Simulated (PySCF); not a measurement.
```xyz
8
charge 0, multiplicity 1
N     2.4495    0.5376   -1.9783
C     1.5421    0.5835   -1.2526
C     0.4097    0.4596   -0.4399
N    -0.1403   -0.6790   -0.4316
C    -1.2777   -0.3348    0.4476
Cl   -2.4059   -1.5715    0.9822
N    -1.2607    0.8445    0.8513
O    -0.1998    1.4730    0.2011
```

Geometry: a frame of a GFN2-xTB molecular-dynamics simulation, not a minimum.

Describe the molecule in this file.

The molecule is C3ClN3O. SMILES: `N#Cc1nc(Cl)no1`. Independent rings (smallest set): 1 of 5 members, 1 of them aromatic. Among its groups: nitrile, C–Cl bond. All atoms lie on one plane. Coordination: 1 C linear; 2 C trigonal planar; 2 N bent; 1 O bent.

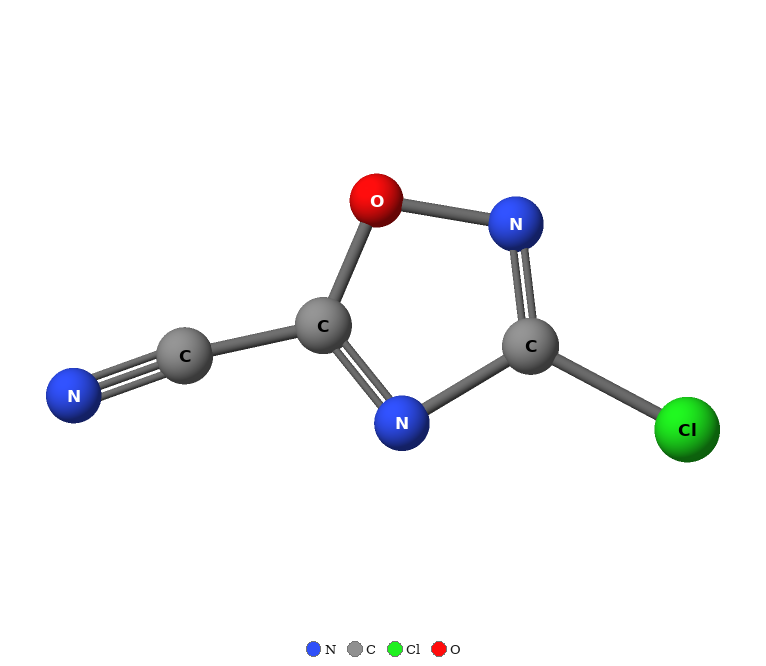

Run time: the PBE0/pcSseg-1 NMR shielding run behind this (8 atoms in its input) took 31 s of wall time on one thread (processor not recorded).
